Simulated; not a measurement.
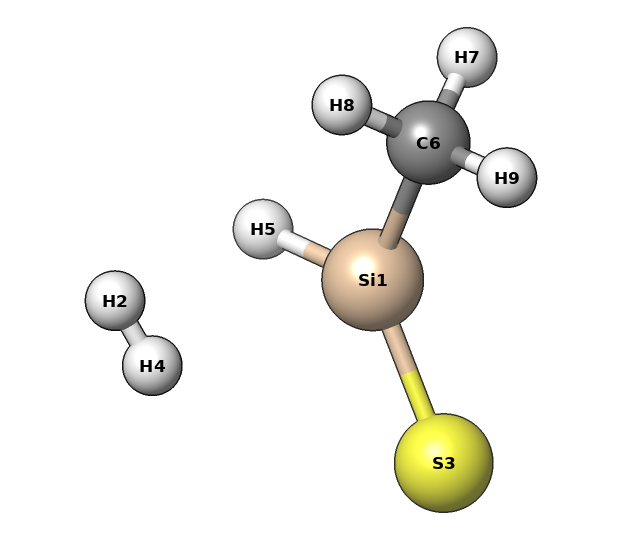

Numbered structure. The geometry was computed by an optimisation with PBE0-D4/def2-TZVP.

Estimate the angles S3–Si1–H5, S3–Si1–C6, H5–Si1–C6, Si1–C6–H7, Si1–C6–H8, Si1–C6–H9.

```csv
angle,degrees
S3–Si1–H5,123.1
S3–Si1–C6,127.2
H5–Si1–C6,109.6
Si1–C6–H7,109.6
Si1–C6–H8,109.8
Si1–C6–H9,111.3
```

The PBE0-D4/def2-TZVP run behind this (9 atoms in its input) needed 64 s of wall time on 2 threads of Arm Neoverse V2. The host was shared, and the program was a development build.
